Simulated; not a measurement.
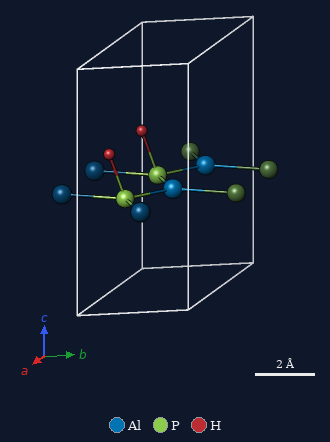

Fig. 1: The structure (ball-and-stick view of the 2 × 1 repeat of the cell, with the vacuum cut short, seen slightly off an axis; neighbours outside the cell are drawn fainter).

Single-point calculation, with input and output: AlPH

- system: AlPH (slab, 3 atoms in the cell)
- method: DFT PBE+D3(BJ), scalar-relativistic, plane waves, PAW, PAW set soft_1, spin-polarised

## Input
```yaml
crystal:
  lattice:
    - [3.9263056458, 0.0, 0.0]
    - [-1.9631528229, 3.4002804323, 0.0]
    - [0.0, 0.0, 17.0087508995]
  atoms:
    - { symbol: Al, position: [0.3333333333, 0.6666666667, 0.2356875542] }
    - { symbol: P, position: [0.6666666667, 0.3333333333, 0.2351730602] }
    - { symbol: H, position: [0.7777777778, 0.2222222222, 0.3338723069], spin: 1.0 }
basis:
  ecutwfc: 420
kpoints:
  mp_grid: { grid: [9, 9, 1] }
hamiltonian:
  xc: pbe
  pseudopotentials: { kind: paw, paw: { folder: soft_1 } }
  dispersion: d3bj
scf:
  occupations: { method: gaussian, width: 0.05 }
output:
  forces: true
  eigenvalues: true
  populations: true
  write_density: true
  write_potential: true
  elf: true
  volumetric_format: npy
magnetization:
  spin_polarized: true
efield:
  axis: 3
  dipole_correction: true
  ramp_width: 0.04
```

Hardware: 1 thread of Arm Neoverse N1, 98 GiB of memory available, shared host.

Launch command:
```bash
dft run input.yaml --threads 1 --pin off --max-ram 3072MiB --backend cpu --events-out ev --progress --plain --runs-dir out
```

## Log
```
Engine: dft, aarch64-unknown-linux-gnu
Pseudopotentials: kind: paw
Pseudopotential: Al, paw, valence charge 3, recommended cutoff 420 eV (normal), [file]
Pseudopotential: P, paw, valence charge 5, recommended cutoff 420 eV (normal), [file]
Pseudopotential: H, paw, valence charge 1, recommended cutoff 420 eV (normal), [file]
Functional definition: PBE
  parameter kappa = 0.804
  parameter beta = 0.06672455060314922
  exchange = pbe_x(kappa = kappa, mu = beta*pi^2/3)
  correlation = pbe_c(beta = beta)
Crystal: 3 atoms, lattice volume = 227.076 Å³
Basis set: ecut = 420 eV, 4497 PW (Γ), exchange–correlation on 54×54×240 points (8 copies of the dense FFT grid, shifted against one another)
Bands: 9, of which v1, the nominal top of the filled ones, is band 5 counted from 1 (4 counted from 0)
Symmetry: 2 space group operations
k-points: 25 of 81 (time reversal used)
Non-local potential: Al, projectors of the file, l = 0: 2, l = 1: 2, l = 2: 1
Non-local potential: P, projectors of the file, l = 0: 2, l = 1: 2, l = 2: 1
Non-local potential: H, projectors of the file, l = 0: 2, l = 1: 1
PAW form: soft (Blöchl's): semilocal exchange-correlation on the pseudo side does not see the compensation charge
PAW one-centre angular grid: Al, 110 points (default); XC on 64 Gauss nodes
PAW one-centre angular grid: P, 110 points (default); XC on 64 Gauss nodes
PAW one-centre angular grid: H, 110 points (default); XC on 64 Gauss nodes
Initial density: superposition of atomic densities (neutral atoms: chi_scale 0, normalization atom)
Starting moments: Σ|m| = 1 μB on 1 of 3 sites
Initial wavefunctions: pseudopotential atomic-orbital guess
Functional: x = pbe(κ = 0.804, μ = 0.2195149727645171), c = pbe(β = 0.06672455060314922)
SCF iter   1: F=—  HF=-1307.760725 eV  |F-HF|=—  |Δ(HF+E_count)|=         —  Δρ=1.29e-2 (↑1.18e-2 ↓1.29e-2)  dr2=1.92e0  dr2_m=4.70e-2  M=1.000 μB ∫|m|=1.020 μB  β_m=0.30  ethr=3.10e-3  p=-0.000 e·Å  D=-6.13e-7 V/Å  ΔV_dip=0.00 eV  dr2_dipole=8.78e-4  V_vac-E_F(+/−)=5.01/5.01 eV  ⟨swp⟩=9.9  Hψ=5262  notcnv=0
efield: sawtooth ramp at fractional position 0.7645 (placed from the atoms, in the widest stretch of the axis that holds none; the zero of the levels goes with the place), width 0.0400; the density the first Hamiltonian is built on has a dipole p = -0.000 e·Å; the dipole correction subtracts the counter field D = -6.13e-7 V/Å, which shifts the + side's vacuum level by +0.00 eV against the − side's; the planar-averaged density in the ramp window peaks in size at 1.4e-6 e/Å³
preconditioner: auto → none  [insulator: Δε(μ)=0.289 eV  Ē_g=7.591 eV  σ=0.050 eV  W_gap=1.00  n_scr=8 (ndim 8)  ℏωp=6.5 eV  f_vac=0.636  D(μ)=0.00/eV (n_scr^D=0)  ε∞_Penn≈1.7]
SCF iter   2: F=—  HF=-1307.464604 eV  |F-HF|=—  |Δ(HF+E_count)|=   2.96e-1  Δρ=9.17e-3 (↑6.76e-3 ↓9.17e-3)  dr2=3.94e-1  dr2_m=4.54e-2  M=1.000 μB ∫|m|=1.024 μB  β_m=0.30  ethr=3.10e-3  p=-0.014 e·Å  D=-1.12e-2 V/Å  ΔV_dip=0.19 eV  dr2_dipole=2.79e-4  V_vac-E_F(+/−)=4.48/4.29 eV  ⟨swp⟩=3.1  Hψ=1415  notcnv=0  defer=24  κ⁻¹=1.0e0(r=1)
SCF iter   3: F=—  HF=-1307.487528 eV  |F-HF|=—  |Δ(HF+E_count)|=   2.29e-2  Δρ=6.11e-3 (↑4.70e-3 ↓6.11e-3)  dr2=7.58e-2  dr2_m=3.87e-2  M=1.000 μB ∫|m|=1.026 μB  β_m=0.30  ethr=3.10e-3  p=-0.026 e·Å  D=-2.08e-2 V/Å  ΔV_dip=0.35 eV  dr2_dipole=3.03e-4  V_vac-E_F(+/−)=4.21/3.85 eV  ⟨swp⟩=3.1  Hψ=856  notcnv=0  defer=24  κ⁻¹=3.3e-2(r=2)
SCF iter   4: F=—  HF=-1307.532722 eV  |F-HF|=—  |Δ(HF+E_count)|=   4.52e-2  Δρ=3.93e-3 (↑3.59e-3 ↓3.93e-3)  dr2=7.85e-3  dr2_m=2.82e-2  M=1.000 μB ∫|m|=1.026 μB  β_m=0.30  ethr=8.42e-4  p=-0.009 e·Å  D=-6.94e-3 V/Å  ΔV_dip=0.12 eV  dr2_dipole=1.05e-3  V_vac-E_F(+/−)=3.99/3.87 eV  ⟨swp⟩=2.6  Hψ=798  notcnv=0  defer=24  κ⁻¹=1.4e-2(r=3)
SCF iter   5: F=—  HF=-1307.565489 eV  |F-HF|=—  |Δ(HF+E_count)|=   3.28e-2  Δρ=3.15e-3 (↑3.15e-3 ↓2.94e-3)  dr2=1.22e-3  dr2_m=1.90e-2  M=1.000 μB ∫|m|=1.028 μB  β_m=0.30  ethr=8.72e-5  p=-0.018 e·Å  D=-1.46e-2 V/Å  ΔV_dip=0.25 eV  dr2_dipole=1.28e-5  V_vac-E_F(+/−)=4.05/3.81 eV  ⟨swp⟩=2.7  Hψ=929  notcnv=0  defer=24  κ⁻¹=3.4e-4(r=4)
SCF iter   6: F=—  HF=-1307.586290 eV  |F-HF|=—  |Δ(HF+E_count)|=   2.08e-2  Δρ=2.50e-3 (↑2.50e-3 ↓2.37e-3)  dr2=2.51e-4  dr2_m=1.23e-2  M=1.000 μB ∫|m|=1.029 μB  β_m=0.30  ethr=1.36e-5  p=-0.021 e·Å  D=-1.67e-2 V/Å  ΔV_dip=0.28 eV  dr2_dipole=6.05e-6  V_vac-E_F(+/−)=4.11/3.83 eV  ⟨swp⟩=2.0  Hψ=812  notcnv=0  defer=24  κ⁻¹=4.5e-5(r=5)
SCF iter   7: F=—  HF=-1307.599531 eV  |F-HF|=—  |Δ(HF+E_count)|=   1.32e-2  Δρ=2.00e-3 (↑1.91e-3 ↓2.00e-3)  dr2=2.57e-4  dr2_m=7.96e-3  M=1.000 μB ∫|m|=1.030 μB  β_m=0.30  ethr=2.79e-6  p=-0.020 e·Å  D=-1.57e-2 V/Å  ΔV_dip=0.27 eV  dr2_dipole=1.93e-5  V_vac-E_F(+/−)=4.11/3.85 eV  ⟨swp⟩=3.1  Hψ=851  notcnv=0  defer=24  κ⁻¹=5.7e-6(r=6)
SCF iter   8: F=—  HF=-1307.608092 eV  |F-HF|=—  |Δ(HF+E_count)|=   8.56e-3  Δρ=1.65e-3 (↑1.55e-3 ↓1.65e-3)  dr2=3.16e-4  dr2_m=5.26e-3  M=1.000 μB ∫|m|=1.031 μB  β_m=1.20  ethr=2.79e-6  p=-0.020 e·Å  D=-1.62e-2 V/Å  ΔV_dip=0.27 eV  dr2_dipole=1.89e-5  V_vac-E_F(+/−)=4.12/3.84 eV  ⟨swp⟩=2.1  Hψ=679  notcnv=0  defer=24
Mixer restart at iter 8: flushing history
spin-set hold released at iteration 8 (site moments contracting): the magnetisation degrees of freedom join the quasi-Newton model from the next iteration; the mixer history was flushed
SCF iter   9: F=—  HF=-1307.622394 eV  |F-HF|=—  |Δ(HF+E_count)|=   1.43e-2  Δρ=5.44e-4 (↑5.00e-4 ↓5.44e-4)  dr2=9.90e-4  dr2_m=3.94e-4  M=1.000 μB ∫|m|=1.033 μB  β_m=1.20  ethr=2.79e-6  p=-0.022 e·Å  D=-1.78e-2 V/Å  ΔV_dip=0.30 eV  dr2_dipole=3.36e-6  V_vac-E_F(+/−)=4.14/3.83 eV  ⟨swp⟩=3.7  Hψ=1163  notcnv=0  defer=24  κ⁻¹=1.0e0(r=1)
density mixer auto → broyden: gapped, with few screened modes (density of states about μ 0.82 of a free-electron gas's, 8 screened modes)
SCF iter  10: F=—  HF=-1307.623368 eV  |F-HF|=—  |Δ(HF+E_count)|=   9.74e-4  Δρ=2.54e-4 (↑2.54e-4 ↓2.30e-4)  dr2=4.83e-4  dr2_m=1.71e-5  M=1.000 μB ∫|m|=1.032 μB  β_m=1.20  ethr=2.79e-6  p=-0.023 e·Å  D=-1.86e-2 V/Å  ΔV_dip=0.32 eV  dr2_dipole=4.38e-6  V_vac-E_F(+/−)=4.15/3.83 eV  ⟨swp⟩=2.5  Hψ=818  notcnv=0  defer=24  κ⁻¹=1.0e-1(r=2)
SCF iter  11: F=—  HF=-1307.623734 eV  |F-HF|=—  |Δ(HF+E_count)|=   3.66e-4  Δρ=1.36e-4 (↑1.01e-4 ↓1.36e-4)  dr2=1.57e-4  dr2_m=1.31e-6  M=1.000 μB ∫|m|=1.031 μB  β_m=1.20  ethr=2.79e-6  p=-0.022 e·Å  D=-1.72e-2 V/Å  ΔV_dip=0.29 eV  dr2_dipole=1.33e-5  V_vac-E_F(+/−)=4.14/3.84 eV  ⟨swp⟩=2.6  Hψ=611  notcnv=0  defer=24  κ⁻¹=7.3e-2(r=3)
SCF iter  12: F=—  HF=-1307.623871 eV  |F-HF|=—  |Δ(HF+E_count)|=   1.37e-4  Δρ=7.04e-5 (↑6.55e-5 ↓7.04e-5)  dr2=3.19e-5  dr2_m=2.06e-7  M=1.000 μB ∫|m|=1.031 μB  β_m=1.20  ethr=1.74e-6  p=-0.023 e·Å  D=-1.82e-2 V/Å  ΔV_dip=0.31 eV  dr2_dipole=3.48e-8  V_vac-E_F(+/−)=4.15/3.84 eV  ⟨swp⟩=1.7  Hψ=486  notcnv=0  defer=24  κ⁻¹=7.6e-3(r=4)
SCF iter  13: F=—  HF=-1307.623948 eV  |F-HF|=—  |Δ(HF+E_count)|=   7.74e-5  Δρ=2.29e-5 (↑2.29e-5 ↓1.89e-5)  dr2=3.00e-6  dr2_m=1.12e-7  M=1.000 μB ∫|m|=1.031 μB  β_m=1.20  ethr=3.54e-7  p=-0.023 e·Å  D=-1.82e-2 V/Å  ΔV_dip=0.31 eV  dr2_dipole=9.40e-8  V_vac-E_F(+/−)=4.15/3.84 eV  ⟨swp⟩=2.7  Hψ=611  notcnv=0  defer=24  κ⁻¹=6.4e-4(r=5)
SCF iter  14: F=—  HF=-1307.623955 eV  |F-HF|=—  |Δ(HF+E_count)|=   7.15e-6  Δρ=6.44e-6 (↑6.44e-6 ↓6.07e-6)  dr2=3.00e-7  dr2_m=4.62e-9  M=1.000 μB ∫|m|=1.031 μB  β_m=1.20  ethr=3.33e-8  p=-0.023 e·Å  D=-1.82e-2 V/Å  ΔV_dip=0.31 eV  dr2_dipole=2.23e-9  V_vac-E_F(+/−)=4.15/3.84 eV  ⟨swp⟩=2.5  Hψ=612  notcnv=0  defer=24  κ⁻¹=9.4e-5(r=6)
SCF iter  15: F=—  HF=-1307.623956 eV  |F-HF|=—  |Δ(HF+E_count)|=   4.05e-7  Δρ=3.36e-6 (↑2.51e-6 ↓3.36e-6)  dr2=5.87e-8  dr2_m=1.51e-9  M=1.000 μB ∫|m|=1.031 μB  β_m=1.20  ethr=1.11e-9  p=-0.023 e·Å  D=-1.82e-2 V/Å  ΔV_dip=0.31 eV  dr2_dipole=1.13e-9  V_vac-E_F(+/−)=4.15/3.84 eV  ⟨swp⟩=15.5  Hψ=3769  notcnv=0  κ⁻¹=1.7e-5(r=7)
SCF iter  16: F=-1307.623956 eV  HF=-1307.623956 eV  |F-HF|=4.47e-9  |Δ(HF+E_count)|=   5.56e-8  Δρ=1.05e-6 (↑1.05e-6 ↓7.86e-7)  dr2=4.83e-9  dr2_m=3.12e-10  M=1.000 μB ∫|m|=1.031 μB  ethr=6.52e-10  p=-0.023 e·Å  D=-1.82e-2 V/Å  ΔV_dip=0.31 eV  dr2_dipole=1.79e-10  V_vac-E_F(+/−)=4.15/3.84 eV  ⟨swp⟩=10.5  Hψ=2962  notcnv=0
SCF 1 converged in 16 iterations: F = -1307.623956 eV  dr2 = 4.83e-9
  greatest PAW one-centre occupation: 0.789 electrons in one spin orbital (limit 2), on the P atom at site 1 (counted from 0), in its partial waves of l = 0
```

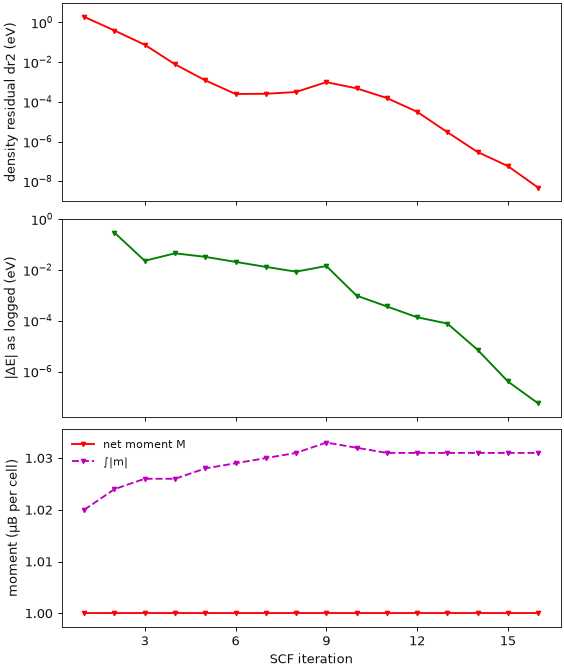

Fig. 2: Convergence of the self-consistent field: density residual dr2, size of the energy change and magnetic moment against the SCF iteration. The residual comes down, with one marked jump up, by a factor of about 3, at step 9. The net moment stays at 1.0 μB per cell.

```
WARN: The output density's exchange-correlation potential varies sharply where the density is thin. Do not read a vacuum level from v_tot or v_xc, or from such a field of the output density. On a cell that repeats whose density bears no net charge and no dipole along the vacuum's axis use v_es (v_loc + v_h of the components); under efield.dipole_correction with no amplitude use v_es + v_field, which holds any external_charges[].barrier, or the levels of the report's work_function block, which leave it out; under a non-zero efield.amplitude the vacuum is tilted and has no level; on a cell that repeats and bears such a dipole with no correction it is tilted too, and efield.dipole_correction with no amplitude gives each side of its ramp a level where efield: is served; in a cell that repeats whose density bears a net charge (total_charge, or a fill off its count) it is curved and has none; of a slab under crystal.periodic whose density bears no net charge use v_es, which has a level on each side, short of where the two are joined; of another it falls or rises all the way out and has none; of a slab beside external_charges read slab_vacuum_level instead, which it has where they leave it neutral. The grid or the basis barely resolves most such structure, and the values can differ between equally converged runs; as a rule a tighter scf.convergence.dr2_threshold does not remove it. Where the density itself ripples (under the LDA too) a higher basis.ecutwfc lessens it. The files hold the spikes' plane waves up to the density's cutoff. Files: v_tot_of_output_density and the like, and their columns of v_z.tsv (output.write_potential); v_xc_of_output_density and the like, and their columns of v_comp_z.tsv (output.write_potential_components). Measured: with its Gaussian average of σ = 0.25 Å subtracted twice, the exchange-correlation potential is over 0.1 eV at 1589 of the grid points where the equally averaged density (valence and model cores) is under 1e-3 e/Å³, and 0.930 eV at the most among them, at an averaged density of 5.8e-8 e/Å³. The input density's (outcome.potential() and, of a run that writes arrays, v_tot and v_xc) is over 0.1 eV, so measured, at 837 points of its own thin density, 0.923 eV at the most. See output.write_potential in the manual, Limitations
this state was not tested for a lower state beside it, because the mixer in use, unlike msr1, does not test its closes by its own steps (another_mixer; see scf.mixing.algorithm and scf.lower_state_search)
SCF converged after 16 iterations
Magnetization: 1.0000 μB (5.0000 up, 4.0000 down)
Absolute magnetization: 1.0321 μB (∫|ρ↑−ρ↓|, with the PAW one-centre terms)
Spin contamination: 0.0055 ħ² per cell (⟨S²⟩ above its minimum at these occupations)
Per-site moments (μB) at R_I (Å): [(0.07899413012181872, 0.935084086245019), (0.043866044987289646, 0.7593992755808553), (0.21644033354362435, 0.7593992755808553)]
Free energy (F): -1307.623956 eV
Harris-Foulkes:  -1307.623956 eV  (|F-HF|=4.47e-9)
Internal energy: -1307.623954 eV  (E = F + TS)
E sigma→0 (E₀):  -1307.623955 eV
Entropy (-TS):   -0.000002 eV (-0.001 meV/atom)
Fermi energy:    -1.877087 eV
Dipole field:    D = -0.018151 V/Å  (p = -0.022778 e·Å, saw-weighted, corrected)
Work function:   Φ+ = 4.1459 eV   Φ− = 3.8371 eV
Levels:          The Fermi level and band energies are counted from a zero that moves with the ramp; work functions are not
--- Per-component energies (eV) ---
  E_band       = -72.633701
  E_kinetic    = 102.926381
  E_local      = -1192.630038  (includes V_loc(G=0)·N_el)
  E_nonlocal   = 43.176613
  E_hartree    = 542.567007
  E_xc         = -117.738837
  E_vxc        = -99.242316  (∫ρ·V_xc dr)
  E_paw        = -1028.210141  (= ΣΔE_a)
  E_vpaw       = -11.891629  (= ΣTr[D̂ρ^β])
  E_aug_tail   = -0.000802  (compensation charges beyond the density's cutoff)
  E_efield     = 0.000207  (sawtooth field / dipole correction)
  E_vefield    = -0.105760  (∫n·V_field dr)
  E_ewald      = 342.596040
  E_disp       = -0.310381  (pairwise vdW)
  E_smearing   = -0.000002  (= −TS)
  E_closure    = -0.000000  (closes the sum)
  Σ components = -1307.623956   (vs F -1307.623956, Δ=0.00e0)
--- Forces (eV/Å), atoms counted from 1 ---
  atom   1  Al     0.29393755    -0.16970492    -0.30708820
  atom   2  P     -0.18842200     0.10878549     0.92922605
  atom   3  H     -0.10551695     0.06092024    -0.62214192
  max |Σ_I F_I| component: 4.07e-6 eV/Å
--- Band table (eV; the first three rows and the last of 50) ---
  k-point 0 ↑: bands = ["-15.0465", "-7.8608", "-5.1778", "-5.1669", "-2.3568", "-1.6189", "0.4559", "0.5079", "1.0538"]
  k-point 1 ↑: bands = ["-14.9409", "-7.7957", "-5.9085", "-5.3090", "-2.2425", "-1.0333", "0.3593", "0.8769", "1.0510"]
  k-point 2 ↑: bands = ["-14.6433", "-7.7794", "-7.0508", "-5.5805", "-2.0930", "-0.9351", "0.4006", "1.1785", "1.9744"]
  k-point 24 ↓: bands = ["-13.6940", "-9.1481", "-5.9986", "-5.9546", "-1.7305", "-1.2590", "0.7514", "3.5366", "3.9765"]
--- Löwdin populations: 3 sites ---
  site symbol       q [e]    m [muB]
     0     Al      2.5027     0.3987
     1      P      5.2562     0.1354
     2      H      1.0884     0.4067
  spilling = 0.016972 (of n_electrons = 9.000000)
```

## File populations.tsv
```
# site	symbol	l	j	q_up	q_dn
# orbitals = lowdin
# n_electrons = 9.000000
# spilling = 0.016972
0	Al	0_3S	-	0.426797	0.385785
0	Al	1_3P	-	1.023884	0.666186
1	P	0_3S	-	0.695198	0.662269
1	P	1_3P	-	2.000596	1.898144
2	H	0_1S	-	0.747553	0.340836
```

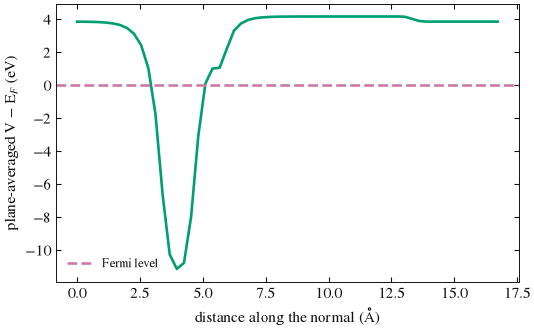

Fig. 3: Plane average of the electrostatic potential energy of an electron across the cell, from the Fermi level. The vacuum level lies 4.15 eV above the Fermi level on the upper side and 3.84 eV on the lower.

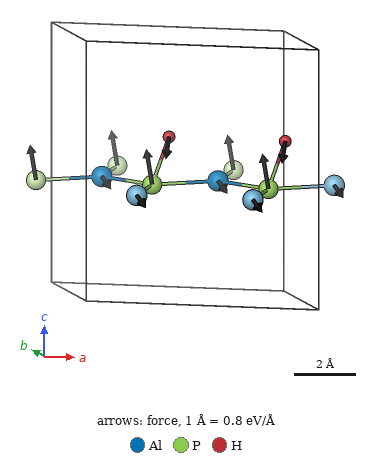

Fig. 4: Forces on the atoms as black arrows (ball-and-stick view of the 2 × 1 repeat of the cell, with the vacuum cut short, seen slightly off an axis; neighbours outside the cell are drawn fainter). The largest act on P2 (0.95 eV/Å); H3 (0.63 eV/Å); Al1 (0.46 eV/Å). Atoms are counted from 1 in the order of the input and aren't labelled in the picture. The geometry is not a stationary point of this energy.

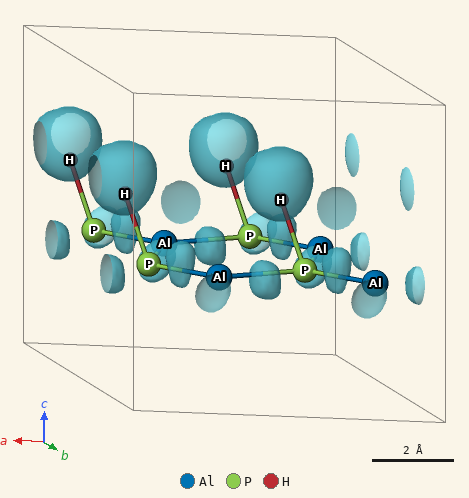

Fig. 5: Isosurface of the electron localisation function at 0.9 (cyan), seen at an oblique angle. Only the valence region is drawn (cores and ρ < 0.01 e/Å³ removed). Sticks mark near contacts. Counts are for one cell; the picture repeats the cell along the surface. In a PAW calculation such maps are meaningful between the atoms, not at the nuclei.

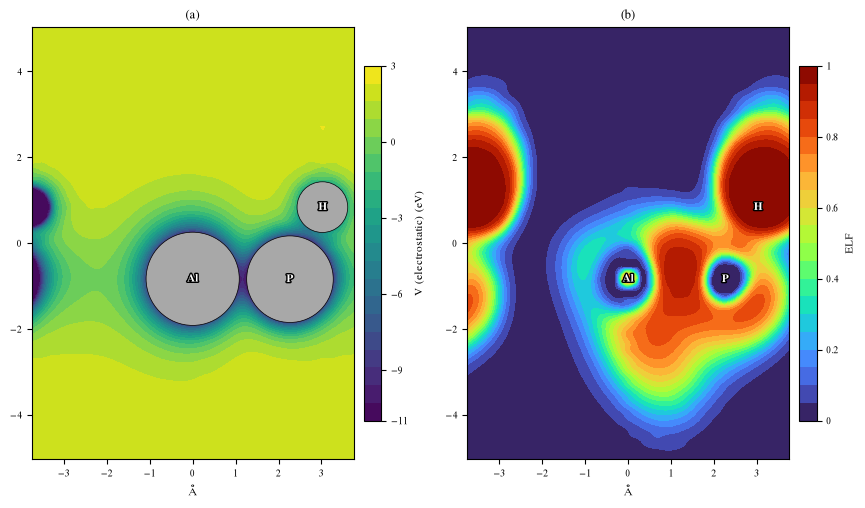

Fig. 6: (a) electrostatic potential energy of an electron; (b) ELF on the (110) plane of the calculation cell, a cut from vacuum to vacuum. Grey discs, where drawn, cover atomic cores.

## Results in brief

- outcome: converged
- electrons treated: 9
- free energy: −1307.6240 eV
- work function, top face: 4.15 eV
- work function, bottom face: 3.84 eV
- Fermi energy: −1.877 eV
- gap on the k-point mesh: 0.26 eV
- net moment of the cell: 1.00 μB
- integrated absolute moment: 1.03 μB
- work function (upper face): 4.15 eV
- largest force (length of the vector): 0.954 eV/Å
- wall time: 42 s
- peak memory: 0.43 GiB

## Remarks

The program warns: the state was not tested for a lower one; the exchange-correlation potential is rough where the density is thin.
